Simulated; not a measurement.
# C₄H₁₀OSi: molecular dynamics (part 3 of 3)

Continued. System: C₄H₁₀OSi, SMILES CC1(O)C[SiH2]C1. Method: RKS PBE0-D4/STO-3G. One setting was made poor on purpose. It belongs to a series of runs on one base structure; here: dynamics from the start.

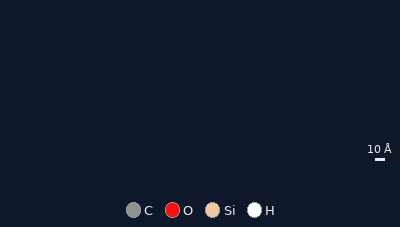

**Figure 1.** The geometry at step 34 of the log (ball-and-stick view, seen at a tilt).

Trajectory as extended XYZ, continued
```
16
Properties=species:S:1:pos:R:3:forces:R:3 step=27 time_fs=108.0 energy=-13959.74535 temperature=76105.1
C    -3.1268    3.8836  -18.9650    0.0000   0.0001   0.0002
C     0.2955    0.3703    0.1279   -3.9985  -0.8957  -3.8386
O     0.9792    1.1744    0.6499    3.3406   2.1203   2.8578
C    -2.9660    5.5558    2.7082    0.0015  -0.0002   0.0001
Si   -0.9319    0.9007   -1.2782    0.7480  -2.0728   0.2004
C     6.8262   -5.1443  -24.9923    0.0002  -0.0003   0.0001
H    10.1230    3.2427   20.0103   -0.0073  -0.0002  -0.0046
H    31.1977  -50.5566  225.5466    0.0000   0.0000   0.0000
H    -1.7176    2.9555   12.8134    0.0072   0.0004   0.0028
H     7.1614  -22.3611   -7.6040   -0.0048  -0.0085   0.0001
H     0.9846  -33.6755   -7.3510    0.0048   0.0089  -0.0002
H    42.2606  -53.3705  -44.9341   -0.0001   0.0002   0.0001
H    -0.1046    2.1988   -5.8257   -0.0102  -0.0522   0.0463
H    -0.5843   -1.5941   -3.5271   -0.0798   0.9020   0.7363
H     6.5028   13.2698    3.1419   -0.0015  -0.0020  -0.0007
H   -97.0344   66.9769  296.4707    0.0000   0.0000   0.0000
16
Properties=species:S:1:pos:R:3:forces:R:3 step=29 time_fs=116.0 energy=-13959.61790 temperature=33761.2
C    -3.1528    3.9450  -19.0844    0.0000   0.0001   0.0002
C     0.1715    0.5008   -0.0222    4.5280   2.6714   3.8876
O     1.0413    1.1410    0.6987   -2.7777  -2.7923  -2.1488
C    -3.0264    5.6422    2.7836    0.0027  -0.0007   0.0015
Si   -0.9301    0.9502   -1.1899   -1.7508   0.1155  -1.7403
C     6.8473   -5.1865  -25.1199    0.0002  -0.0004   0.0001
H    10.7175    8.2161   25.4986    0.0000  -0.0001  -0.0002
H    31.2908  -51.0017  227.2349    0.0000   0.0000   0.0000
H    -1.7334    2.9217   12.8478    0.0028   0.0042  -0.0054
H     6.6351  -27.5625  -13.0008   -0.0094  -0.0100   0.0091
H     0.9246  -33.7653   -7.4197    0.0094   0.0103  -0.0092
H    43.2095  -54.5145  -45.8956   -0.0001   0.0001   0.0001
H     0.0001    2.1373   -5.7979   -0.0016  -0.0460  -0.0006
H    -0.2072   -3.7141   -5.4989    0.0008   0.0526   0.0026
H     6.4987   13.1997    3.1377   -0.0042  -0.0046   0.0034
H   -97.3875   67.3063  297.8816    0.0000   0.0000   0.0000
16
Properties=species:S:1:pos:R:3:forces:R:3 step=30 time_fs=120.0 energy=-13959.77152 temperature=23022.8
C    -3.1574    3.9726  -19.1266    0.0000   0.0000   0.0003
C     0.1856    0.5983   -0.0277    2.1899  -0.0440   2.0969
O     1.0425    1.0942    0.6973    0.6232  -0.3490   0.6591
C    -3.0479    5.6826    2.8147    0.0024  -0.0005   0.0014
Si   -0.9353    0.9717   -1.1651   -2.8141   0.3889  -2.7555
C     6.8536   -5.1969  -25.1710    0.0002  -0.0004   0.0001
H    10.9070   10.0347   27.5472    0.0000  -0.0001  -0.0002
H    31.3464  -51.1630  227.8591    0.0000   0.0000   0.0000
H    -1.7391    2.9254   12.8664    0.0028   0.0042  -0.0055
H     6.4258  -29.5170  -14.9698   -0.0087  -0.0066   0.0118
H     0.9154  -33.7892   -7.4386    0.0087   0.0068  -0.0119
H    43.5729  -54.9356  -46.2264   -0.0001   0.0001   0.0001
H     0.0696    2.1031   -5.7984   -0.0003  -0.0349  -0.0057
H    -0.0561   -4.4640   -6.2413    0.0001   0.0400   0.0058
H     6.4767   13.1826    3.1247   -0.0042  -0.0047   0.0034
H   -97.4946   67.4400  298.3905    0.0000   0.0000   0.0000
16
Properties=species:S:1:pos:R:3:forces:R:3 step=31 time_fs=124.0 energy=-13959.67745 temperature=15426.8
C    -3.1641    3.9940  -19.1655    0.0000   0.0000   0.0002
C     0.2293    0.6775   -0.0054   -3.9336  -2.1654  -3.3731
O     1.0549    1.0563    0.7136    5.9539   2.0849   5.2733
C    -3.0618    5.7141    2.8456    0.0020  -0.0002   0.0013
Si   -0.9532    0.9893   -1.1539   -2.0210   0.0769  -1.8994
C     6.8598   -5.2012  -25.2079    0.0002  -0.0004   0.0000
H    11.0550   11.5278   29.2506    0.0000  -0.0001  -0.0002
H    31.4033  -51.2975  228.3742    0.0000   0.0000   0.0000
H    -1.7359    2.9397   12.8806    0.0027   0.0040  -0.0056
H     6.2826  -31.1106  -16.5801   -0.0070  -0.0033   0.0118
H     0.9127  -33.8168   -7.4405    0.0070   0.0036  -0.0119
H    43.8688  -55.3000  -46.4832   -0.0001   0.0001   0.0001
H     0.1185    2.0775   -5.8139    0.0005  -0.0279  -0.0070
H     0.0819   -5.0641   -6.8624   -0.0003   0.0326   0.0073
H     6.4362   13.1824    3.1154   -0.0041  -0.0048   0.0033
H   -97.5761   67.5656  298.8015    0.0000   0.0000   0.0000
16
Properties=species:S:1:pos:R:3:forces:R:3 step=33 time_fs=132.0 energy=-13959.99498 temperature=6998.5
C    -3.1797    4.0257  -19.2239    0.0000   0.0000   0.0002
C     0.2675    0.7627   -0.0048    2.3529   1.0342   2.1553
O     1.1721    1.0406    0.8222   -1.8921  -0.8996  -1.7324
C    -3.0780    5.7622    2.9134    0.0022  -0.0003   0.0015
Si   -0.9905    1.0231   -1.1538   -0.4617  -0.1368  -0.4223
C     6.8571   -5.2095  -25.2542    0.0002  -0.0004   0.0000
H    11.2883   13.6946   31.7960    0.0000  -0.0001  -0.0002
H    31.4440  -51.4799  229.1658    0.0000   0.0000   0.0000
H    -1.7414    2.9863   12.8967    0.0027   0.0041  -0.0056
H     6.1386  -33.4879  -18.9747   -0.0044  -0.0001   0.0096
H     0.9093  -33.8176   -7.4572    0.0044   0.0004  -0.0097
H    44.2742  -55.8480  -46.8770   -0.0001   0.0001   0.0001
H     0.1854    2.0510   -5.8503    0.0008  -0.0212  -0.0073
H     0.3080   -5.9765   -7.7838   -0.0007   0.0245   0.0073
H     6.3635   13.1858    3.1208   -0.0042  -0.0048   0.0034
H   -97.6678   67.7955  299.3879    0.0000   0.0000   0.0000
16
Properties=species:S:1:pos:R:3:forces:R:3 step=34 time_fs=136.0 energy=-13960.02056 temperature=4581.1
C    -3.1789    4.0426  -19.2446    0.0000   0.0000   0.0001
C     0.3278    0.8095    0.0348   -1.6129   0.4173  -1.4336
O     1.2009    1.0291    0.8425    0.8039  -0.0886   0.7222
C    -3.0754    5.7753    2.9378    0.0018  -0.0001   0.0013
Si   -1.0045    1.0358   -1.1568    0.8086  -0.3310   0.7108
C     6.8592   -5.2095  -25.2705    0.0002  -0.0004   0.0000
H    11.3938   14.4869   32.7144    0.0000  -0.0001  -0.0002
H    31.4179  -51.5502  229.4508    0.0000   0.0000   0.0000
H    -1.7428    3.0083   12.8749    0.0028   0.0042  -0.0058
H     6.0983  -34.3809  -19.8370   -0.0036   0.0006   0.0086
H     0.8909  -33.8235   -7.4735    0.0036  -0.0003  -0.0086
H    44.4134  -56.0255  -47.0421   -0.0001   0.0001   0.0001
H     0.1892    2.0252   -5.8766    0.0009  -0.0177  -0.0057
H     0.4062   -6.3270   -8.1251   -0.0009   0.0210   0.0072
H     6.3653   13.1899    3.1062   -0.0043  -0.0049   0.0035
H   -97.7071   67.8554  299.6150    0.0000   0.0000   0.0000
16
Properties=species:S:1:pos:R:3:forces:R:3 step=36 time_fs=144.0 energy=-13959.99251 temperature=2060.8
C    -3.1775    4.0681  -19.2868    0.0000   0.0000   0.0001
C     0.3677    0.8829    0.0412    0.2215   0.6607   0.3621
O     1.2645    1.0193    0.8880   -1.4593  -0.3935  -1.4198
C    -3.0898    5.7705    2.9840    0.0018  -0.0002   0.0014
Si   -1.0011    1.0520   -1.1502    1.2442  -0.2621   1.0214
C     6.8639   -5.1922  -25.2974    0.0002  -0.0004   0.0000
H    11.5724   15.6811   34.0776    0.0000  -0.0001  -0.0002
H    31.3232  -51.6496  229.8273    0.0000   0.0000   0.0000
H    -1.7341    3.0044   12.7729    0.0028   0.0042  -0.0058
H     6.0026  -35.6864  -21.1286   -0.0027   0.0011   0.0072
H     0.8323  -33.8196   -7.4883    0.0027  -0.0009  -0.0072
H    44.6831  -56.2805  -47.3279   -0.0001   0.0001   0.0001
H     0.1624    1.9737   -5.9417   -0.0059  -0.0221   0.0305
H     0.5514   -6.8677   -8.6152   -0.0011   0.0180   0.0067
H     6.3984   13.1714    3.0495   -0.0043  -0.0049   0.0035
H   -97.8241   67.9395  299.9402    0.0000   0.0000   0.0000
16
Properties=species:S:1:pos:R:3:forces:R:3 step=37 time_fs=148.0 energy=-13959.99111 temperature=1438.7
C    -3.1742    4.0712  -19.2970    0.0000   0.0000   0.0001
C     0.3832    0.9114    0.0348    0.4795   0.5510   0.6917
O     1.2747    1.0152    0.8975   -1.6628  -0.3324  -1.6718
C    -3.0945    5.7694    3.0002    0.0019  -0.0002   0.0013
Si   -0.9918    1.0588   -1.1424    1.1889  -0.2140   0.9462
C     6.8694   -5.1784  -25.3062    0.0002  -0.0004   0.0000
H    11.6371   16.1268   34.5874    0.0000  -0.0001  -0.0002
H    31.2785  -51.6831  229.9818    0.0000   0.0000   0.0000
H    -1.7631    3.0055   12.7489    0.0028   0.0042  -0.0058
H     5.9801  -36.1480  -21.5956   -0.0025   0.0013   0.0067
H     0.8125  -33.8064   -7.5094    0.0025  -0.0010  -0.0068
H    44.7843  -56.3851  -47.4198   -0.0001   0.0001   0.0001
H     0.1332    1.9421   -5.9805   -0.0050  -0.0208   0.0283
H     0.5948   -7.0630   -8.8154   -0.0011   0.0173   0.0065
H     6.4155   13.1735    3.0349   -0.0043  -0.0049   0.0035
H   -97.8772   67.9720  300.0921    0.0000   0.0000   0.0000
16
Properties=species:S:1:pos:R:3:forces:R:3 step=39 time_fs=156.0 energy=-13960.03572 temperature=745.9
C    -3.1640    4.0831  -19.2937    0.0000   0.0000   0.0001
C     0.3897    0.9677    0.0428   -2.0173   0.1314  -1.8008
O     1.2439    0.9882    0.8854    1.4924  -0.0405   1.3924
C    -3.0937    5.7711    3.0186    0.0018  -0.0003   0.0012
Si   -0.9623    1.0731   -1.1158    0.5282  -0.0876   0.3811
C     6.8921   -5.1683  -25.3055    0.0002  -0.0004   0.0000
H    11.6748   16.7931   35.4037    0.0000  -0.0001  -0.0002
H    31.1686  -51.7488  230.2295    0.0000   0.0000   0.0000
H    -1.8501    3.0048   12.7298    0.0029   0.0042  -0.0058
H     5.9298  -36.8170  -22.2833   -0.0022   0.0014   0.0062
H     0.8121  -33.7313   -7.5663    0.0021  -0.0012  -0.0062
H    44.9427  -56.6286  -47.5590   -0.0001   0.0001   0.0001
H     0.0894    1.9060   -6.0886   -0.0026  -0.0183   0.0223
H     0.6753   -7.3754   -9.0754   -0.0012   0.0161   0.0061
H     6.4593   13.2114    3.0488   -0.0043  -0.0048   0.0034
H   -97.9442   68.0326  300.3199    0.0000   0.0000   0.0000
16
Properties=species:S:1:pos:R:3:forces:R:3 step=40 time_fs=160.0 energy=-13960.06082 temperature=583.4
C    -3.1471    4.0943  -19.2996   -0.0001   0.0000   0.0002
C     0.3666    0.9938    0.0321    0.6277   0.0225   0.6751
O     1.2442    0.9711    0.8894   -0.2714  -0.0236  -0.3312
C    -3.0892    5.7698    3.0170    0.0020  -0.0002   0.0014
Si   -0.9429    1.0809   -1.0994   -0.3544   0.0031  -0.3646
C     6.9084   -5.1703  -25.3069    0.0002  -0.0004   0.0000
H    11.6867   17.0355   35.7248    0.0000  -0.0001  -0.0002
H    31.1211  -51.7454  230.3288    0.0000   0.0000   0.0000
H    -1.8956    3.0091   12.6834    0.0029   0.0043  -0.0057
H     5.8879  -37.0499  -22.5451   -0.0020   0.0015   0.0060
H     0.8137  -33.6755   -7.6015    0.0020  -0.0012  -0.0060
H    44.9984  -56.7514  -47.6346   -0.0001   0.0001   0.0001
H     0.0943    1.8856   -6.1250   -0.0012  -0.0173   0.0155
H     0.7255   -7.4850   -9.1814   -0.0012   0.0162   0.0060
H     6.4894   13.2350    3.0809   -0.0043  -0.0048   0.0034
H   -97.9615   68.0549  300.3963    0.0000   0.0000   0.0000
```

This output came from the following input.

The input
```yaml
crystal:
  periodic: [false, false, false]
  atoms:
    - { symbol: C, position_ang: [-0.211641, -1.059902, 1.302195] }
    - { symbol: C, position_ang: [0.444534, 0.044564, 0.419127] }
    - { symbol: O, position_ang: [1.676976, 0.536838, 1.010615] }
    - { symbol: C, position_ang: [0.575666, -0.448042, -1.090654] }
    - { symbol: Si, position_ang: [-0.897631, 0.619789, -1.5326] }
    - { symbol: C, position_ang: [-0.54059, 1.258454, 0.19132] }
    - { symbol: H, position_ang: [0.44211, -1.940278, 1.368496] }
    - { symbol: H, position_ang: [-1.170767, -1.376527, 0.873219] }
    - { symbol: H, position_ang: [-0.390695, -0.678271, 2.315584] }
    - { symbol: H, position_ang: [2.226081, -0.320409, 1.089913] }
    - { symbol: H, position_ang: [0.520747, -1.534682, -1.213295] }
    - { symbol: H, position_ang: [1.516519, -0.088972, -1.524125] }
    - { symbol: H, position_ang: [-0.748938, 1.543301, -2.634578] }
    - { symbol: H, position_ang: [-2.144935, -0.097705, -1.665177] }
    - { symbol: H, position_ang: [0.024617, 2.197648, 0.203282] }
    - { symbol: H, position_ang: [-1.344955, 1.321395, 0.931078] }
basis:
  gaussian: { orbitals: STO-3G }
hamiltonian:
  xc: pbe0
  dispersion: d4
md:
  timestep: 4.0
  n_steps: 40
  ensemble: nvt_langevin
  temperature: 100.0
  initial_velocities: maxwell_boltzmann
  seed: 532127
  friction: 0.05
scf:
  lower_state_search: "off"
```

Run as:
```bash
dft run input.yaml --threads 1 --pin off --max-ram 2048MiB --backend cpu --events-out ev --progress --plain --runs-dir out
```

Summary

```csv
quantity,value
outcome,finished
mean temperature over the second half,37004 K
trajectory,"40 steps, 160 fs"
ensemble,nvt_langevin
temperature in the input,100.0 K
time step,4.0 fs
potential energy (last step),−13960.0609 eV
mean-field energy (last step),−13960.0123 eV
largest force (length of the vector) (last step),0.922 eV/Å
hardware,"1 thread of Arm Neoverse V1, 24 GiB of memory available, shared host"
wall time,11 min
peak memory,0.13 GiB
```

A deliberately poor setting: time step. So short a trajectory is not equilibrated. The logged temperature at the start can lie below the typed one, since it is counted over all degrees of freedom. The mean temperature stays far from the 100 K of the thermostat over the second half: the run isn't equilibrated. The integration failed: the conserved energy drifts or the temperature runs away, so the later frames and the averages aren't results; the time step is too long for this system.
